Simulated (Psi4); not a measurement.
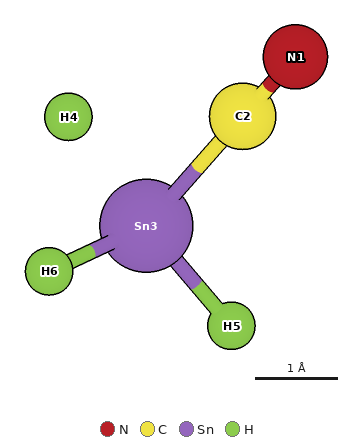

**Figure 1.** The structure as given in the input (ball-and-stick view, seen at a tilt; atoms are numbered from 1 in the order of the input). Sticks mark near contacts. Bond lengths as drawn: C–N 1.15 Å, C–Sn 2.11 Å and H–Sn 1.70 Å.

## CH3NSn: energy and gradient calculation

System: CH3NSn.
Method: wB97X/def2-SVPD, RKS, core potentials def2 (Psi4 1.11).

A bond length was changed on purpose from its optimised value.

### Input file (input.dat)
```
memory 1.6 GB

molecule {
  0 1
  N      1.872549    -1.728955     1.505001
  C      0.965149    -1.322355     0.922801
  Sn    -0.698351    -0.582655    -0.148499
  H     -0.145000     1.830100    -0.731400
  H     -0.848151    -1.567955    -1.519999
  H     -2.026351    -0.713555     0.897301
  symmetry c1
  no_reorient
  no_com
}

set globals {
  basis                def2-SVPD
  puream               true
  e_convergence        1e-09
  d_convergence        1e-08
  scf_type             pk
  dft_radial_points    99
  dft_spherical_points 590
}

energy_value, wavefunction = gradient('wb97x', return_wfn=True)
oeprop(wavefunction, 'WIBERG_LOWDIN_INDICES', 'MAYER_INDICES', 'QUADRUPOLE', title='WB97X')
print_variables()
```

Machine: 1 thread of Intel Xeon (Granite Rapids), 16 GiB of memory available, shared host.

Launched with:
```bash
psi4 -n 1 input.dat output.dat
```

### The program's output
```
Psi4 1.11 release

gradient() will perform analytic gradient computation.

   => Loading Basis Set <=

    Name: DEF2-SVPD
    Role: ORBITAL
    Keyword: BASIS

    !!!  WARNING: ECP capability is in beta. Please check occupations closely.  !!!

         ---------------------------------------------------------
                                   SCF
                              RKS Reference
                        1 Threads,   1525 MiB Core
         ---------------------------------------------------------

  ==> Geometry <==

    Molecular point group: c1
    Full point group: C1

    Geometry (in Angstrom), charge = 0, multiplicity = 1:

       Center              X                  Y                   Z               Mass
    ------------   -----------------  -----------------  -----------------  -----------------
         N            1.872549000000    -1.728955000000     1.505001000000    14.003074004430
         C            0.965149000000    -1.322355000000     0.922801000000    12.000000000000
         SN          -0.698351000000    -0.582655000000    -0.148499000000   119.902201630000
         H           -0.145000000000     1.830100000000    -0.731400000000     1.007825032230
         H           -0.848151000000    -1.567955000000    -1.519999000000     1.007825032230
         H           -2.026351000000    -0.713555000000     0.897301000000     1.007825032230

  Running in c1 symmetry.

  Rotational constants: A =      0.15407  B =      0.09556  C =      0.06068 [cm^-1]
  Rotational constants: A =   4618.81428  B =   2864.83440  C =   1819.21990 [MHz]
  Nuclear repulsion =  101.661010717121925

  Charge       = 0
  Multiplicity = 1
  Electrons    = 38
  Nalpha       = 19
  Nbeta        = 19

  ==> Algorithm <==

  SCF Algorithm Type is PK.
  DIIS enabled.
  MOM disabled.
  Fractional occupation disabled.
  Guess Type is SAD.
  Energy threshold   = 1.00e-09
  Density threshold  = 1.00e-08
  Integral threshold = 1.00e-12

  ==> Primary Basis <==

  Basis Set: DEF2-SVPD
    Blend: DEF2-SVPD
    Number of shells: 40
    Number of basis functions: 96
    Number of Cartesian functions: 103
    Spherical Harmonics?: true
    Max angular momentum: 2

  Core potential: DEF2-SVPD
    Number of shells: 4
    Number of ECP primitives: 18
    Number of ECP core electrons: 28
    Max angular momentum: 3

  ==> DFT Potential <==

   => LibXC <=

    Version 7.1.2

   => Composite Functional: WB97X <=

    wB97X Hyb-GGA Exchange-Correlation Functional

    Deriv               =              1
    GGA                 =           TRUE
    Meta                =          FALSE

    Exchange Hybrid     =           TRUE
    MP2 Hybrid          =          FALSE

   => Exchange-Correlation Functionals <=

    1.0000   wB97X range-separated functional

   => Exact (HF) Exchange <=

    0.8423            HF,LR [omega = 0.3000]
    0.1577               HF

   => LibXC Density Thresholds  <==

    XC_HYB_GGA_XC_WB97X:  1.00E-14

   => Molecular Quadrature <=

    Radial Scheme          =       TREUTLER
    Pruning Scheme         =           NONE
    Nuclear Scheme         =       TREUTLER

    Blocking Scheme        =         OCTREE
    BS radius alpha        =              1
    Pruning alpha          =              1
    Radial Points          =             99
    Spherical Points       =            590
    Total Points           =         337801
    Total Blocks           =           2464
    Max Points             =            256
    Max Functions          =             96
    Weights Tolerance      =       1.00E-15

  ==> Integral Setup <==

  Using in-core PK algorithm.
   Calculation information:
      Number of atoms:                   6
      Number of AO shells:              40
      Number of primitives:             71
      Number of atomic orbitals:       103
      Number of basis functions:        96

      Integral cutoff                 1.00e-12
      Number of threads:                 1

  Performing in-core PK
  Using 32524488 doubles for integral storage.
  We computed 323735 shell quartets total.
  Whereas there are 336610 unique shell quartets.

  Computing range-separated integrals for PK
  We computed 323735 wK shell quartets total.
  Whereas there are 336610 wK unique shell quartets.

  ==> DiskJK: Disk-Based J/K Matrices <==

    J tasked:                  Yes
    K tasked:                  Yes
    wK tasked:                 Yes
    Omega:               3.000E-01
    Memory [MiB]:              648
    Schwarz Cutoff:          1E-12

  Cached 50.0% of DFT collocation blocks in 0.395 [GiB].

  Minimum eigenvalue in the overlap matrix is 3.5813919245E-04.
  Reciprocal condition number of the overlap matrix is 5.7197386553E-05.
    Using symmetric orthogonalization.

  ==> Pre-Iterations <==

  SCF Guess: Superposition of Atomic Densities via on-the-fly atomic UHF (no occupation information).

   -------------------------
    Irrep   Nso     Nmo
   -------------------------
     A         96      96
   -------------------------
    Total      96      96
   -------------------------

  ==> Iterations <==

                        Total Energy        Delta E     RMS |[F,P]|

   @RKS iter SAD:  -306.77370083306221   -3.06774e+02   0.00000e+00
   @RKS iter   1:  -308.62748838583872   -1.85379e+00   4.80165e-03 DIIS/ADIIS
   @RKS iter   2:  -308.73326374342975   -1.05775e-01   3.06066e-03 DIIS/ADIIS
   @RKS iter   3:  -308.77676341564683   -4.34997e-02   6.24181e-04 DIIS/ADIIS
   @RKS iter   4:  -308.77785506363927   -1.09165e-03   3.58420e-04 DIIS/ADIIS
   @RKS iter   5:  -308.77842073801844   -5.65674e-04   3.28747e-05 DIIS
   @RKS iter   6:  -308.77843455106870   -1.38131e-05   7.32125e-06 DIIS
   @RKS iter   7:  -308.77843548907418   -9.38005e-07   2.60637e-06 DIIS
   @RKS iter   8:  -308.77843556183217   -7.27580e-08   5.45880e-07 DIIS
   @RKS iter   9:  -308.77843556718148   -5.34931e-09   1.38126e-07 DIIS
   @RKS iter  10:  -308.77843556769875   -5.17275e-10   3.85033e-08 DIIS
   @RKS iter  11:  -308.77843556773536   -3.66072e-11   1.05270e-08 DIIS
   @RKS iter  12:  -308.77843556773769   -2.33058e-12   2.36007e-09 DIIS
  Energy and wave function converged.

  ==> Post-Iterations <==

   Electrons on quadrature grid:
      Ntotal   =   37.9999999795 ; deviation = -2.045e-08

    Orbital Energies [Eh]
    ---------------------

    Doubly Occupied:

       1A    -14.421581     2A    -10.307992     3A     -5.266781
       4A     -3.616873     5A     -3.615038     6A     -3.612401
       7A     -1.204226     8A     -1.200185     9A     -1.199516
      10A     -1.196856    11A     -1.196067    12A     -1.030866
      13A     -0.701854    14A     -0.546551    15A     -0.487193
      16A     -0.472687    17A     -0.467602    18A     -0.450923
      19A     -0.382063

    Virtual:

      20A     -0.041698    21A      0.047609    22A      0.051356
      23A      0.053545    24A      0.098713    25A      0.104967
      26A      0.107172    27A      0.153244    28A      0.167023
      29A      0.171686    30A      0.176493    31A      0.183564
      32A      0.215798    33A      0.224653    34A      0.249822
      35A      0.273957    36A      0.287601    37A      0.303205
      38A      0.310489    39A      0.317592    40A      0.348893
      41A      0.351802    42A      0.359210    43A      0.375334
      44A      0.385073    45A      0.391296    46A      0.413842
      47A      0.442594    48A      0.449303    49A      0.489459
      50A      0.502587    51A      0.525674    52A      0.575148
      53A      0.576607    54A      0.613494    55A      0.648444
      56A      0.669270    57A      0.688496    58A      0.706266
      59A      0.721293    60A      0.750788    61A      0.758123
      62A      0.818272    63A      0.838131    64A      0.907930
      65A      0.962690    66A      0.982068    67A      1.009963
      68A      1.068286    69A      1.228011    70A      1.250584
      71A      1.343057    72A      1.346337    73A      1.622960
      74A      1.720025    75A      1.758460    76A      1.786292
      77A      1.788560    78A      1.808766    79A      1.818498
      80A      1.827065    81A      1.881960    82A      1.883027
      83A      1.901189    84A      1.901906    85A      1.934744
      86A      2.079605    87A      2.541896    88A      2.543850
      89A      2.692534    90A      2.988658    91A      2.989678
      92A      3.580547    93A     15.180077    94A     15.905442
      95A     16.286273    96A     52.958091

    Final Occupation by Irrep:
              A
    DOCC [    19 ]
    NA   [    19 ]
    NB   [    19 ]

  @RKS Final Energy:  -308.77843556773769

   => Energetics <=

    Nuclear Repulsion Energy =            101.6610107171219255
    One-Electron Energy =                -704.1622596591057572
    Two-Electron Energy =                 315.2948195151595883
    DFT Exchange-Correlation Energy =     -21.5720061409134587
    Empirical Dispersion Energy =           0.0000000000000000
    VV10 Nonlocal Energy =                  0.0000000000000000
    Total Energy =                       -308.7784355677376880

Computation Completed

Properties will be evaluated at   0.000000,   0.000000,   0.000000 [a0]

Properties computed using the SCF density matrix

 Multipole Moments:

 ------------------------------------------------------------------------------------
     Multipole            Electronic (a.u.)      Nuclear  (a.u.)        Total (a.u.)
 ------------------------------------------------------------------------------------

 L = 1.  Multiply by 2.5417464519 to convert [e a0] to [Debye]
 Dipole X            :         -2.3830467            0.9741784           -1.4088683
 Dipole Y            :         63.0304697          -62.9404183            0.0900514
 Dipole Z            :        -22.3546555           21.6387569           -0.7158986
 Magnitude           :                                                    1.5828866

 ------------------------------------------------------------------------------------

	total time  =         11 seconds =       0.18 minutes

         ------------------------------------------------------------
                                   SCF GRAD
         ------------------------------------------------------------

  ==> Geometry <==

    Molecular point group: c1
    Full point group: C1

    Geometry (in Angstrom), charge = 0, multiplicity = 1:

       Center              X                  Y                   Z               Mass
    ------------   -----------------  -----------------  -----------------  -----------------
         N            1.872549000000    -1.728955000000     1.505001000000    14.003074004430
         C            0.965149000000    -1.322355000000     0.922801000000    12.000000000000
         SN          -0.698351000000    -0.582655000000    -0.148499000000   119.902201630000
         H           -0.145000000000     1.830100000000    -0.731400000000     1.007825032230
         H           -0.848151000000    -1.567955000000    -1.519999000000     1.007825032230
         H           -2.026351000000    -0.713555000000     0.897301000000     1.007825032230

  Nuclear repulsion =  101.661010717121925

  ==> Basis Set <==

  Basis Set: DEF2-SVPD
    Blend: DEF2-SVPD
    Number of shells: 40
    Number of basis functions: 96
    Number of Cartesian functions: 103
    Spherical Harmonics?: true
    Max angular momentum: 2

  Core potential: DEF2-SVPD
    Number of shells: 4
    Number of ECP primitives: 18
    Number of ECP core electrons: 28
    Max angular momentum: 3

  ==> DirectJKGrad: Integral-Direct SCF Gradients <==

    Gradient:                    1
    J tasked:                  Yes
    K tasked:                  Yes
    wK tasked:                 Yes
    Omega:               3.000E-01
    Integrals threads:           1
    Schwarz Cutoff:          1E-12

  ==> DFT Potential <==

   => LibXC <=

    Version 7.1.2

   => Composite Functional: WB97X <=

    wB97X Hyb-GGA Exchange-Correlation Functional

    Deriv               =              1
    GGA                 =           TRUE
    Meta                =          FALSE

    Exchange Hybrid     =           TRUE
    MP2 Hybrid          =          FALSE

   => Exchange-Correlation Functionals <=

    1.0000   wB97X range-separated functional

   => Exact (HF) Exchange <=

    0.8423            HF,LR [omega = 0.3000]
    0.1577               HF

   => LibXC Density Thresholds  <==

    XC_HYB_GGA_XC_WB97X:  1.00E-14

   => Molecular Quadrature <=

    Radial Scheme          =       TREUTLER
    Pruning Scheme         =           NONE
    Nuclear Scheme         =       TREUTLER

    Blocking Scheme        =         OCTREE
    BS radius alpha        =              1
    Pruning alpha          =              1
    Radial Points          =             99
    Spherical Points       =            590
    Total Points           =         337801
    Total Blocks           =           2464
    Max Points             =            256
    Max Functions          =             96
    Weights Tolerance      =       1.00E-15

  -Total Gradient:
     Atom            X                  Y                   Z
    ------   -----------------  -----------------  -----------------
       1       -0.009273083252     0.004621521830    -0.006159638035
       2        0.005990948066    -0.005597870882     0.004924827177
       3       -0.010097216304    -0.049455371962     0.012523102118
       4        0.013049177592     0.055729263486    -0.013333070347
       5       -0.000860108361    -0.002437704769     0.002538908690
       6        0.000624270573    -0.003523395350    -0.000536103131

	total time  =          7 seconds =       0.12 minutes

Properties will be evaluated at   0.000000,   0.000000,   0.000000 [a0]

Properties computed using the WB97X density matrix

 Multipole Moments:

 ------------------------------------------------------------------------------------
     Multipole            Electronic (a.u.)      Nuclear  (a.u.)        Total (a.u.)
 ------------------------------------------------------------------------------------

 L = 1.  Multiply by 2.5417464519 to convert [e a0] to [Debye]
 Dipole X            :         -2.3830467            0.9741784           -1.4088683
 Dipole Y            :         63.0304697          -62.9404183            0.0900514
 Dipole Z            :        -22.3546555           21.6387569           -0.7158986
 Magnitude           :                                                    1.5828866

 L = 2.  Multiply by 1.3450342976 to convert [e a0^2] to [Debye ang]
 Quadrupole XX       :       -194.9669739          163.2330447          -31.7339292
 Quadrupole XY       :         71.8369793          -67.3443115            4.4926678
 Quadrupole XZ       :        -99.4093151           96.1675326           -3.2417826
 Quadrupole YY       :       -192.6819239          161.4205385          -31.2613855
 Quadrupole YZ       :         86.1948244          -82.9493144            3.2455099
 Quadrupole ZZ       :       -120.5730229           89.6344455          -30.9385773
 Traceless XX        :        -25.5596670           25.1370351           -0.4226319
 Traceless YY        :        -23.2746170           23.3245289            0.0499119
 Traceless ZZ        :         48.8342840          -48.4615640            0.3727200

 ------------------------------------------------------------------------------------

  Mayer Bond Indices:

  Irrep: 1 Size: 6 x 6

                 1                   2                   3                   4                   5

    1     0.00000000000000     2.81052819948240     0.23305850946265     0.01362572768706     0.00689440810958
    2     2.81052819948240     0.00000000000000     0.79762753052006     0.00667721542809     0.01424193845498
    3     0.23305850946265     0.79762753052006     0.00000000000000     0.93729897317228     0.95691421715664
    4     0.01362572768706     0.00667721542809     0.93729897317228     0.00000000000000     0.02285414833644
    5     0.00689440810958     0.01424193845498     0.95691421715664     0.02285414833644     0.00000000000000
    6     0.00686859904336     0.01419142296301     0.95707259895469     0.02285935294568     0.01632626285037

                 6

    1     0.00686859904336
    2     0.01419142296301
    3     0.95707259895469
    4     0.02285935294568
    5     0.01632626285037
    6     0.00000000000000

  Atomic Valences:

 #  #
 Irrep: 1
      1:    3.070975443785049
      2:    3.643266306848545
      3:    3.881971829266334
      4:    1.003315417569550
      5:    1.017230974908019
      6:    1.017318236757110

  Wiberg Bond Indices using Orthogonal Lowdin Orbitals:

  Irrep: 1 Size: 6 x 6

                 1                   2                   3                   4                   5

    1     0.00000000000000     3.51942610866444     0.28606084329275     0.01133245214411     0.01187596515197
    2     3.51942610866444     0.00000000000000     1.09610958980117     0.07015565030796     0.11076900831870
    3     0.28606084329275     1.09610958980117     0.00000000000000     0.85672089013857     1.01962385184500
    4     0.01133245214411     0.07015565030796     0.85672089013857     0.00000000000000     0.05666868121552
    5     0.01187596515197     0.11076900831870     1.01962385184500     0.05666868121552     0.00000000000000
    6     0.01186772193120     0.11064921247662     1.01971661607604     0.05667541859754     0.09282113434740

                 6

    1     0.01186772193120
    2     0.11064921247662
    3     1.01971661607604
    4     0.05667541859754
    5     0.09282113434740
    6     0.00000000000000

  Atomic Valences:

 #  #
 Irrep: 1
      1:    3.840563091184483
      2:    4.907109569568893
      3:    4.278231791153533
      4:    1.051553092403708
      5:    1.291758640878601
      6:    1.291730103428808

  Variable Map:
  ----------------------------------------------------------------------------
  "CURRENT ENERGY"              =>    -308.778435567738
  "CURRENT REFERENCE ENERGY"    =>    -308.778435567738
  "DD SOLVATION ENERGY"         =>       0.000000000000
  "DFT FUNCTIONAL TOTAL ENERGY" =>    -308.778435567738
  "DFT TOTAL ENERGY"            =>    -308.778435567738
  "DFT VV10 ENERGY"             =>       0.000000000000
  "DFT XC ENERGY"               =>     -21.572006140913
  "GRID ELECTRONS ALPHA"        =>      18.999999989774
  "GRID ELECTRONS BETA"         =>      18.999999989774
  "GRID ELECTRONS TOTAL"        =>      37.999999979547
  "NUCLEAR REPULSION ENERGY"    =>     101.661010717122
  "ONE-ELECTRON ENERGY"         =>    -704.162259659106
  "PCM POLARIZATION ENERGY"     =>       0.000000000000
  "PE ENERGY"                   =>       0.000000000000
  "SCF ITERATION ENERGY"        =>    -308.778435567738
  "SCF ITERATIONS"              =>      12.000000000000
  "SCF TOTAL ENERGY"            =>    -308.778435567738
  "TWO-ELECTRON ENERGY"         =>     315.294819515160
  "XC GRID RADIAL POINTS"       =>      99.000000000000
  "XC GRID SPHERICAL POINTS"    =>     590.000000000000
  "XC GRID TOTAL POINTS"        =>  337801.000000000000

  Array Variable Map:
  ----------------------------------------------------------------------------
  "CURRENT DIPOLE"              =>      -1.408868334534 ... -0.715898622077 1 by 3
  "CURRENT GRADIENT"            =>      -0.009273083252 ... -0.000536103131 6 by 3
  "DFT TOTAL GRADIENT"          =>      -0.009273083252 ... -0.000536103131 6 by 3
  "SCF DIPOLE"                  =>      -1.408868334534 ... -0.715898622077 1 by 3
  "SCF TOTAL ENERGIES"          =>    -306.773700833062 ... -308.778435567738 1 by 13
  "SCF TOTAL GRADIENT"          =>      -0.009273083252 ... -0.000536103131 6 by 3
  "WB97X DIPOLE"                =>      -1.408868334534 ... -0.715898622077 1 by 3
  "WB97X QUADRUPOLE"            =>     -31.733929224974 ... -30.938577324515 1 by 6

    Psi4 run time: 0:00:18.42
```

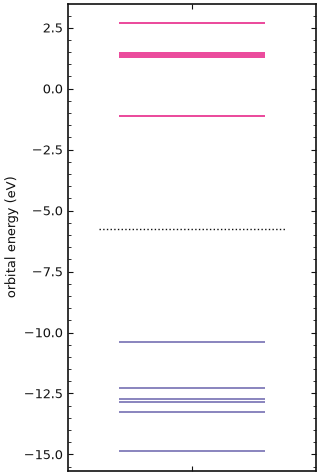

**Figure 2.** Orbital energies near the frontier; the dotted line parts filled from empty levels, and levels within 0.02 eV of each other stand side by side. Highest filled −10.40 eV, lowest empty −1.13 eV, 9.27 eV apart.

### Summary

| quantity | value |
| --- | --- |
| outcome | converged |
| total energy | −308.778436 hartree |
| basis functions | 96 |
| largest force | 3.022 eV/Å |
| HOMO | −10.40 eV |
| LUMO | −1.13 eV |
| dipole moment | 4.02 D |
| wall time | 19 s |
| peak memory | 0.87 GiB |
